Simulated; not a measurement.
CH$_{5}$BNO: several calculations on one system

## 1. Relaxation

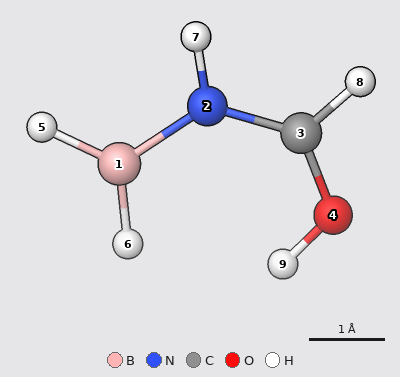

Starting structure of CH₅BNO (charge +1). Style: ball-and-stick. Shown at a tilt.

The run was meant to prepare an end point of a later path (torsion) calculation, from a guessed geometry; whether the relaxed structure still is that end point isn't judged here.

Method: RHF/def2-SVP.

The input:
```yaml
crystal:
  periodic: [false, false, false]
  atoms:
    - { symbol: B, position_ang: [-0.08083, 1.00087, -0.89468] }
    - { symbol: "N", position_ang: [0.48635, -0.25035, -0.41805] }
    - { symbol: C, position_ang: [0.16706, -0.90381, 0.67496] }
    - { symbol: O, position_ang: [-0.69745, -0.56631, 1.52683] }
    - { symbol: H, position_ang: [0.33422, 1.43021, -1.89057] }
    - { symbol: H, position_ang: [-0.91716, 1.53718, -0.28469] }
    - { symbol: H, position_ang: [1.21356, -0.67758, -0.98647] }
    - { symbol: H, position_ang: [0.68055, -1.84046, 0.91185] }
    - { symbol: H, position_ang: [-1.18629, 0.27024, 1.36083] }
total_charge: 1
basis:
  gaussian: { orbitals: def2-SVP }
hamiltonian:
  xc: hf
relax:
  f_tol: 0.015
  max_steps: 40
```

Command:
```bash
dft run input.yaml --threads 1 --pin off --max-ram 2048MiB --backend cpu --events-out ev --progress --plain --runs-dir out
```

> What does the optimiser find from here?

H6 moves most after the best rigid fit: 0.035 Å. By element the largest moves are H 0.035 Å, B 0.016 Å, O 0.012 Å, N 0.008 Å, C 0.002 Å. Among the contacts that change: O4–H9 0.983 → 0.957 Å, B1–H6 1.166 → 1.190 Å, B1–H5 1.161 → 1.183 Å, B1–N2 1.454 → 1.475 Å. Bond angles that change, for instance: H5–B1–H6 122.3° → 124.6°, N2–B1–H6 120.3° → 118.1°. After 4 geometry steps the energy has fallen by 1.21 kcal/mol. The largest force component goes from 1.1 to 0.013 eV/Å. The run took about 8 core-seconds on a shared host.

Final geometry:

```xyz
9

B    -0.0832    1.0142   -0.9027
N     0.4860   -0.2551   -0.4117
C     0.1691   -0.9050    0.6755
O    -0.6966   -0.5588    1.5172
H     0.3438    1.4428   -1.9193
H    -0.9355    1.5344   -0.2547
H     1.2069   -0.6941   -0.9614
H     0.6766   -1.8351    0.9113
H    -1.1671    0.2565    1.3457
```

## 2. Relaxation

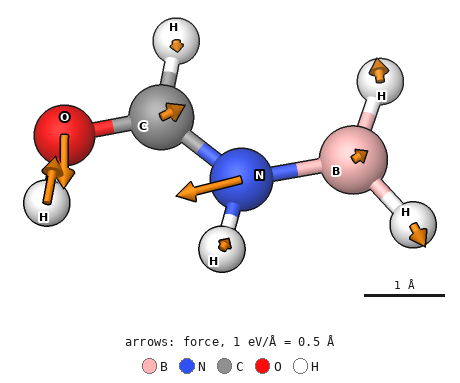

Starting geometry of CH₅BNO (charge +1) with the computed forces as orange arrows. A ball-and-stick model, seen at a tilt.

The run was meant to prepare an end point of a later path (torsion) calculation, from a guessed geometry; whether the relaxed structure still is that end point isn't judged here.

Method: RHF/def2-SVP.

Input
```yaml
crystal:
  periodic: [false, false, false]
  atoms:
    - { symbol: B, position_ang: [-0.08083, 1.00087, -0.89468] }
    - { symbol: "N", position_ang: [0.48635, -0.25035, -0.41805] }
    - { symbol: C, position_ang: [0.16706, -0.90381, 0.67496] }
    - { symbol: O, position_ang: [0.66605, -1.98938, 1.07435] }
    - { symbol: H, position_ang: [0.33422, 1.43021, -1.89057] }
    - { symbol: H, position_ang: [-0.91716, 1.53718, -0.28469] }
    - { symbol: H, position_ang: [1.21356, -0.67758, -0.98647] }
    - { symbol: H, position_ang: [-0.60838, -0.50326, 1.33478] }
    - { symbol: H, position_ang: [1.36681, -2.39221, 0.51489] }
total_charge: 1
basis:
  gaussian: { orbitals: def2-SVP }
hamiltonian:
  xc: hf
relax:
  f_tol: 0.015
  max_steps: 40
output:
  orbitals: {}
```

Run as
```bash
dft run input.yaml --threads 1 --pin off --max-ram 2048MiB --backend cpu --events-out ev --progress --plain --runs-dir out
```

Is this structure relaxed? If not, where do the atoms go?

Answer. It isn't relaxed: the largest force vector, on N2, is 1.77 eV/Å. The final displacements have little in common with the starting forces (cosine between the two patterns 0.29). Over 6 accepted moves (8 points after the start) the energy falls by 0.080 eV. Largest force component: 1.5 eV/Å at the start, 0.0046 eV/Å at the end. The line search rejected the trial steps at points 3, 6 of the run, counted from 0. The atom that moves furthest after the best rigid fit is H6 (0.12 Å). By element the largest moves are H 0.12 Å, N 0.05 Å, C 0.03 Å, O 0.02 Å, B 0.01 Å. Among the contacts that change: O4–H9 0.983 → 0.956 Å, B1–N2 1.454 → 1.481 Å, B1–H5 1.161 → 1.184 Å, B1–H6 1.166 → 1.187 Å. Bond angles that change, for instance: H5–B1–H6 122.3° → 126.4°, B1–N2–C3 127.3° → 123.3°, N2–B1–H6 120.3° → 116.7°. The run took of the order of 13 core-seconds on a shared host.

## 3. Path

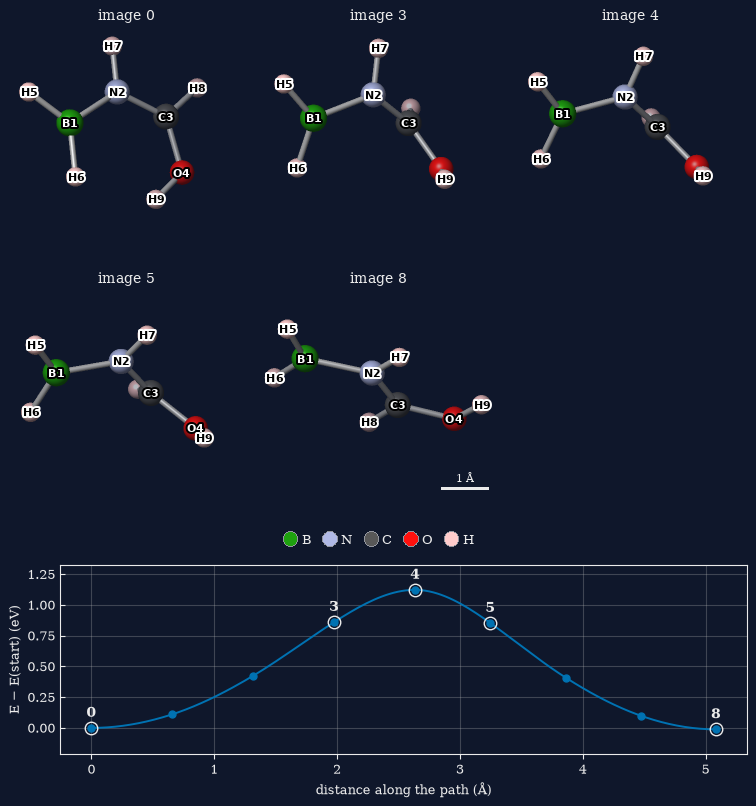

A search for the minimum-energy path of CH$_{5}$BNO (charge +1) by the nudged elastic band. Images are numbered from 0 (start) to 8 (end). Style: ball-and-stick. Shown at a tilt.

Level of theory: RHF/def2-SVP. Run with 7 movable images; climbing image; force threshold 0.05 eV/Å; iteration limit 60; starting path by image-dependent pair potential.

### Describe the mechanism and the energy profile.

The energy climbs by 1.12 eV to image 4 and then falls by 1.13 eV, so the end point sits at −0.01 eV. The motion is a rotation about the N2–C3 bond by about 180°. No bond forms or breaks between the ends. Among the angles between lasting bonds that change up to the highest image: B1–N2–C3 127.7° → 123.4°, N2–C3–H8 119.6° → 122.9°. The band converged in 7 iterations, with a climbing image at the top. At the top, the vibrational analysis gives one imaginary mode (510i cm⁻¹), as a transition state must have.
